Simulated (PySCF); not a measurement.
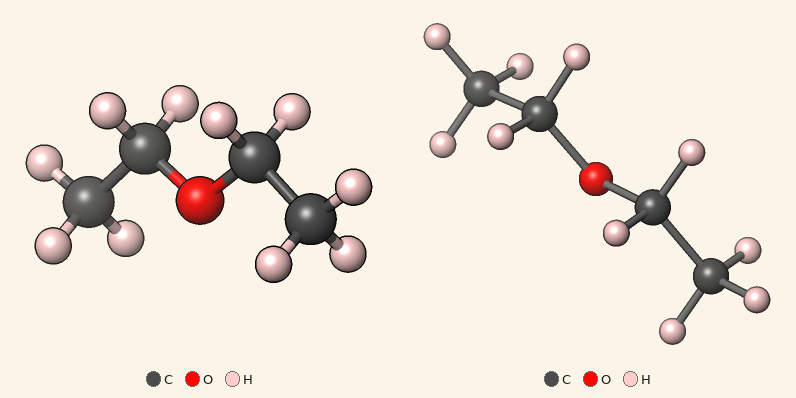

Both panels show the same species.

The geometry was computed by an optimisation with PBE0-D3(BJ)/def2-SVP. No frequency run is at hand to confirm it as a minimum.

Question: Count the atoms of each element.

Answer: C4H10O, 15 atoms: 4 carbon, 10 hydrogen and 1 oxygen.

Question: Does it have rings?

Answer: It has no ring.

More results for the same structure follow; atom numbers are the same in all pictures, views and colours differ.

## Levels of theory compared

No frequency run is at hand to confirm it as a minimum. Program: PySCF 2.14.0.

At this fixed geometry, give HOMO–LUMO gap (eV) at these levels: B3LYP/pcSseg-1; B97-D/pcSseg-1; BLYP/pcSseg-1; BP86/pcSseg-1; KT2/pcSseg-1; KT3/pcSseg-1; LDA/pcSseg-1; OPBE/pcSseg-1; PBE/pcSseg-1; PBE0/pcSseg-1; mPW1PW91/pcSseg-1.

| level | HOMO–LUMO gap (eV) |
| --- | --- |
| B3LYP/pcSseg-1 | 8.28 |
| B97-D/pcSseg-1 | 6.63 |
| BLYP/pcSseg-1 | 6.34 |
| BP86/pcSseg-1 | 6.61 |
| KT2/pcSseg-1 | 6.56 |
| KT3/pcSseg-1 | 6.52 |
| LDA/pcSseg-1 | 6.31 |
| OPBE/pcSseg-1 | 6.65 |
| PBE/pcSseg-1 | 6.42 |
| PBE0/pcSseg-1 | 8.85 |
| mPW1PW91/pcSseg-1 | 8.94 |

## Dipole moment

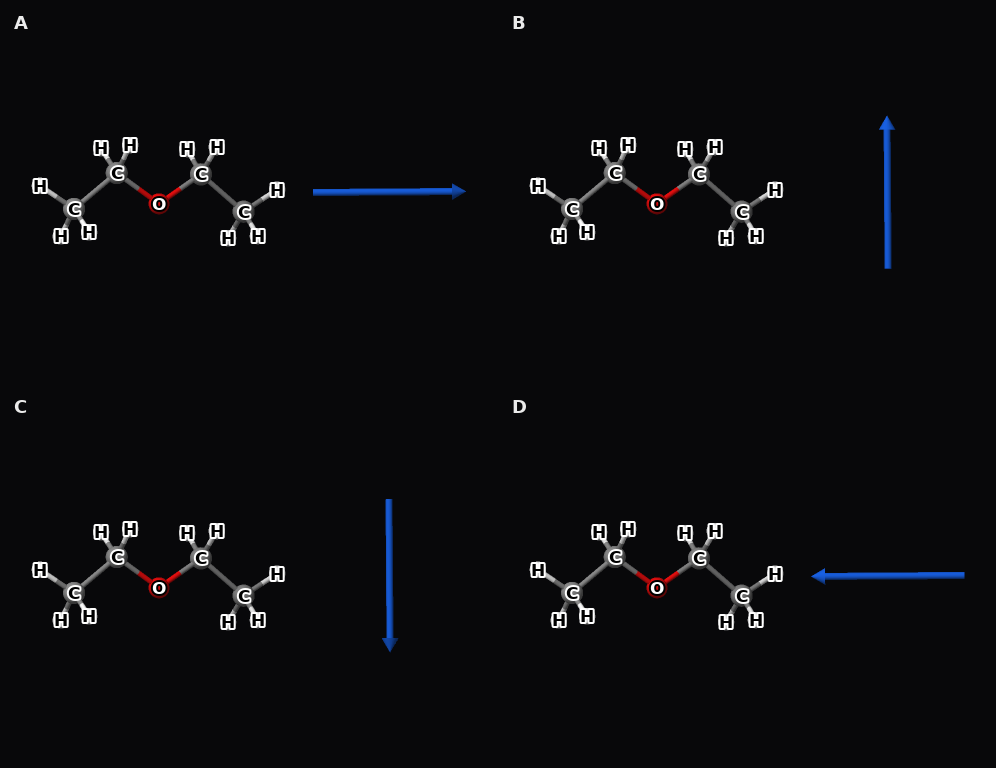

The same molecule four times, each with an arrow. No frequency run is at hand to confirm it as a minimum. Properties computed with OPBE/pcSseg-1, gas phase (PySCF 2.14.0).

Question: Which arrow points along the dipole moment, from the negative to the positive end?

Answer: B. The dipole moment is 1.01 D.

## NMR shielding

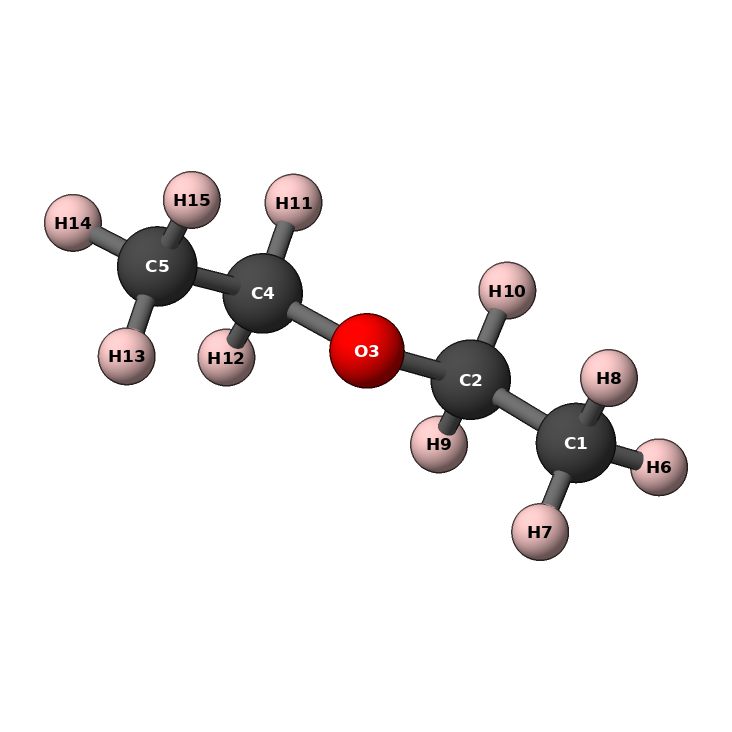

No frequency run is at hand to confirm it as a minimum. Method: GIAO B3LYP/pcSseg-1 NMR shielding, non-relativistic, gas phase (PySCF 2.14.0). Principal shieldings σ11 ≤ σ22 ≤ σ33, span Ω = σ33 − σ11, skew κ = 3(σiso − σ22)/Ω.

Give the shielding tensors of the O atoms.

```
atom    σ11    σ22    σ33   σiso     Ω      κ
  O3  226.4  275.8  297.5  266.6  71.1  −0.39
```

Shieldings and span in ppm.

Cost: 12 timed runs behind this (inputs of 15 atoms) needed 9.2 to 37 s of wall time each (median 17 s), on one thread of Intel Xeon Platinum 8375C. For example: PBE0/pcSseg-1 NMR shielding, 9.2 s; B3LYP/pcSseg-1 NMR shielding, 9.4 s; B97-D/pcSseg-1 NMR shielding, 15 s; PBE/pcSseg-1 NMR shielding, 17 s; BP86/pcSseg-1 NMR shielding, 18 s; PBE0-D3(BJ)/def2-SVP geometry optimisation, 37 s. The times give a sense of scale, and aren't a controlled comparison. The hosts were shared with other jobs, which can slow a run.
